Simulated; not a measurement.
# States layer by layer in N/Ru(0001)

The density of states of N/Ru(0001), projected onto the atoms of each layer (PBE, 6 × 6 k-points in the plane). Symbols along the top name the layers, the dashed line is the Fermi level. The brightest or darkest 1 % of values share one colour.

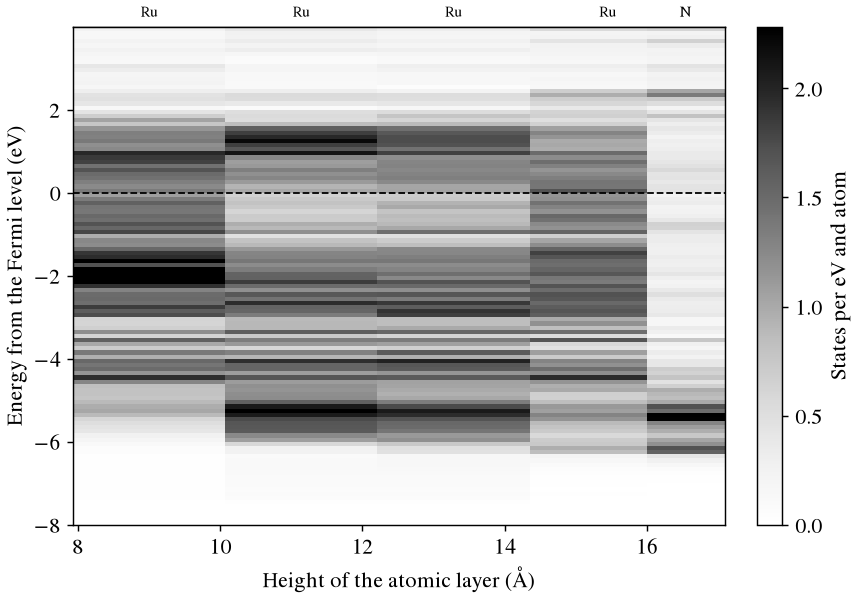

The filled N states in this window gather around −5.4 eV: 47 % of them lie within 0.75 eV of it. Within 1 eV of the Fermi level the Ru layer at 9.0 Å has the most states, 1.52 per eV and atom, and the N layer at 16.5 Å (one atom a cell, where full layers have four) the fewest, 0.41. There is one N atom to 25.3 Å² of surface. N sits on the upper face alone, in fcc hollows; whether it would rather sit elsewhere isn't told here. The lower face is bare.

Values given without a source come from calculations.

Measured cost: 2.6 min on 4 threads of Arm Neoverse V1, shared host (relaxation of atoms and DOS, PBE, Ru16N, 17 atoms, k-mesh 6×6×1, cutoff 420 eV).
